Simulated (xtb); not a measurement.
# GFN1-xTB run of CH4AlBrCl− (SMILES [CH3][AlH-]([Cl])[Br])

Aim: the energy change on altering one bond length of CH4AlBrCl− at GFN1-xTB, from 2 runs. 

Program for the calculation: xtb 6.7.1.

4 further runs of the same task are left out: 4 set aside as unsound or not needed.

## (1) The system as given

The species is CH4AlBrCl− (8 atoms), meant as a singlet with charge -1. As SMILES, `[CH3][AlH-]([Cl])[Br]`. Geometry: a GFN2-xTB relaxation, a rough one for these elements and not checked as a minimum.

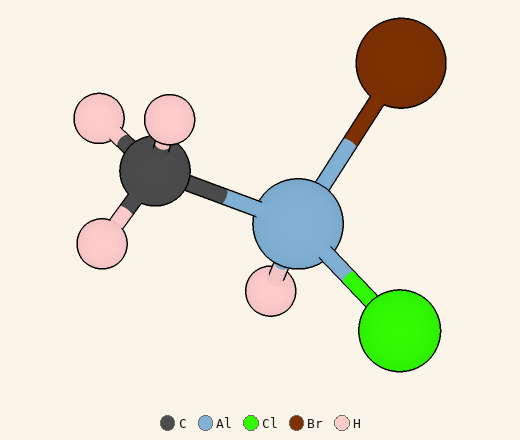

The structure, seen from a chosen angle (carbon dark grey, aluminium light blue, chlorine green, bromine brown, hydrogen pink).

## (2) Energy and gradient at GFN1-xTB

Input file coord:

```
$coord
     -0.261727068261      2.097236950371     -0.166447077057  c
      0.159927521927     -1.679853141225      0.373050834262  al
      3.910561447778     -2.606329168345      1.294254525495  cl
     -1.099404864785     -3.766639906127     -3.282888915484  br
     -2.230991765472      2.618876949813     -0.557507001287  h
      0.268908027534      3.172415526238      1.527786879976  h
      0.850338961559      2.922650424346     -1.716381547214  h
     -1.597612260281     -2.758338737810      2.528151198569  h
$end
```

Launch:

```sh
$ xtb coord -c -1 --grad --gfn 1 > out.txt 2> xtb.err
```

What it wrote:

```text
* xtb version 6.7.1
[...]
          :  # basis functions                  42          :
[...]
          :  # electrons                        26          :
[...]
          :  Hamiltonian                  GFN1-xTB          :
[...]
          :  net charge                         -1          :
          :  unpaired electrons                  0          :
[...]
   *** convergence criteria satisfied after 12 iterations ***
[...]
         ::                     SUMMARY                     ::
         :::::::::::::::::::::::::::::::::::::::::::::::::::::
         :: total energy             -14.089393719756 Eh    ::
         :: gradient norm              0.040929423373 Eh/a0 ::
         :: HOMO-LUMO gap              6.197463903741 eV    ::
         ::.................................................::
         :: SCC energy               -14.159400897588 Eh    ::
         :: -> electrostatic           0.099001493684 Eh    ::
         :: repulsion energy           0.073014643878 Eh    ::
         :: dispersion energy         -0.003007466046 Eh    ::
         :: halogen bond corr.         0.000000000000 Eh    ::
         :: add. restraining           0.000000000000 Eh    ::
         :: total charge              -1.000000000000 e     ::
         :::::::::::::::::::::::::::::::::::::::::::::::::::::
[...]
        13        2.0000           -0.2181569              -5.9364 (HOMO)
        14                          0.0095957               0.2611 (LUMO)
[...]
     #   Z sym  total        # sym  WBO       # sym  WBO       # sym  WBO
 ---------------------------------------------------------------------------
     1   6 c    3.846 --     6 h    0.954     5 h    0.953     7 h    0.951
                             2 al   0.851
     2  13 al   3.981 --     4 br   1.199     3 cl   0.972     1 c    0.851
                             8 h    0.838
     3  17 cl   1.049 --     2 al   0.972
     4  35 br   1.300 --     2 al   1.199
     5   1 h    1.005 --     1 c    0.953
     6   1 h    1.005 --     1 c    0.954
     7   1 h    1.003 --     1 c    0.951
     8   1 h    0.962 --     2 al   0.838
 ---------------------------------------------------------------------------
[...]
          | TOTAL ENERGY              -14.089393719756 Eh   |
          | GRADIENT NORM               0.040929423373 Eh/α |
          | HOMO-LUMO GAP               6.197463903741 eV   |
           -------------------------------------------------
[...]
```

Standard error:

```text
normal termination of xtb
```

Run time: 0.052 s. Hardware: 1 thread of Intel Xeon Platinum 8259CL at 2.50GHz (Skylake/Cascade Lake), shared host.

## (3) The distorted shape, same level

Input file .CHRG:

```
-1
```

Input file .UHF:

```
0
```

Input file struc.tmol:

```
$coord
     -4.762510455995      3.209013852094     -1.271897175714  c
     -4.340855865808     -0.568076239502     -0.732399264395  al
      3.910561447778     -2.606329168345      1.294254525495  cl
     -5.600188252519     -2.654863004404     -4.388339014141  br
     -6.731775153207      3.730653851535     -1.662957099945  h
     -4.231875360200      4.284192427961      0.422336781319  h
     -3.650444426176      4.034427326069     -2.821831645871  h
     -6.098395648016     -1.646561836087      1.422701099912  h
$end
```

Launch:

```sh
$ xtb struc.tmol --gfn 1 --json --grad --parallel 1 | tee xtb.out
```

What it wrote:

```text
* xtb version 6.7.1
[...]
          :  # basis functions                  42          :
[...]
          :  # electrons                        26          :
[...]
          :  Hamiltonian                  GFN1-xTB          :
[...]
          :  net charge                         -1          :
          :  unpaired electrons                  0          :
[...]
   *** convergence criteria satisfied after 13 iterations ***
[...]
         ::                     SUMMARY                     ::
         :::::::::::::::::::::::::::::::::::::::::::::::::::::
         :: total energy             -14.013580803100 Eh    ::
         :: gradient norm              0.038876278082 Eh/a0 ::
         :: HOMO-LUMO gap              2.810448875968 eV    ::
         ::.................................................::
         :: SCC energy               -14.076078989661 Eh    ::
         :: -> electrostatic           0.106892563366 Eh    ::
         :: repulsion energy           0.064760574510 Eh    ::
         :: dispersion energy         -0.002262387949 Eh    ::
         :: halogen bond corr.         0.000000000000 Eh    ::
         :: add. restraining           0.000000000000 Eh    ::
         :: total charge              -1.000000000000 e     ::
         :::::::::::::::::::::::::::::::::::::::::::::::::::::
[...]
        13        2.0000           -0.2921777              -7.9506 (HOMO)
        14                         -0.1888956              -5.1401 (LUMO)
[...]
     #   Z sym  total        # sym  WBO       # sym  WBO       # sym  WBO
 ---------------------------------------------------------------------------
     1   6 c    3.925 --     6 h    0.949     7 h    0.948     5 h    0.932
                             2 al   0.922     8 h    0.107
     2  13 al   3.285 --     4 br   1.292     1 c    0.922     8 h    0.823
                             3 cl   0.107
     3  17 cl   0.107 --     2 al   0.107
     4  35 br   1.413 --     2 al   1.292
     5   1 h    1.001 --     1 c    0.932
     6   1 h    1.001 --     1 c    0.949
     7   1 h    0.999 --     1 c    0.948
     8   1 h    0.984 --     2 al   0.823     1 c    0.107
 ---------------------------------------------------------------------------
[...]
          | TOTAL ENERGY              -14.013580803100 Eh   |
          | GRADIENT NORM               0.038876278082 Eh/α |
          | HOMO-LUMO GAP               2.810448875968 eV   |
           -------------------------------------------------
[...]
```

Standard error:

```text
normal termination of xtb
```

Wall time 0.067 s (1 thread of Intel Xeon Platinum 8259CL at 2.50GHz (Skylake/Cascade Lake), shared host).

## (4) Results

Level: GFN1-xTB.

| quantity | value |
| --- | --- |
| first shape: total energy | -14.08939 Eh |
| first shape: HOMO energy | -5.94 eV |
| first shape: LUMO energy | 0.26 eV |
| first shape: HOMO–LUMO gap | 6.20 eV |
| first shape: dispersion energy | -7.90 kJ/mol |
| first shape: largest force on an atom | 1.519 eV/Å |
| distorted shape: total energy | -14.01358 Eh |
| distorted shape: HOMO energy | -7.95 eV |
| distorted shape: LUMO energy | -5.14 eV |
| distorted shape: HOMO–LUMO gap | 2.81 eV |
| distorted shape: dispersion energy | -5.94 kJ/mol |
| distorted shape: largest force on an atom | 1.557 eV/Å |
| energy change with the Al2–Cl3 bond stretched from 2.102 to 4.624 Å | 2.063 eV |

With the Al2–Cl3 bond stretched from 2.102 to 4.624 Å the energy rises by 2.06 eV (48 kcal/mol). The first shape isn't relaxed at this level, so the change isn't measured from a minimum. The largest force (first shape) is 1.52 eV/Å: the shape isn't a stationary point for this species at this level. Mulliken charges (first shape) run from -0.40 on Cl3 to +0.05 on Al2. Mulliken charges (distorted shape) run from -0.94 on Cl3 to +0.31 on Al2.
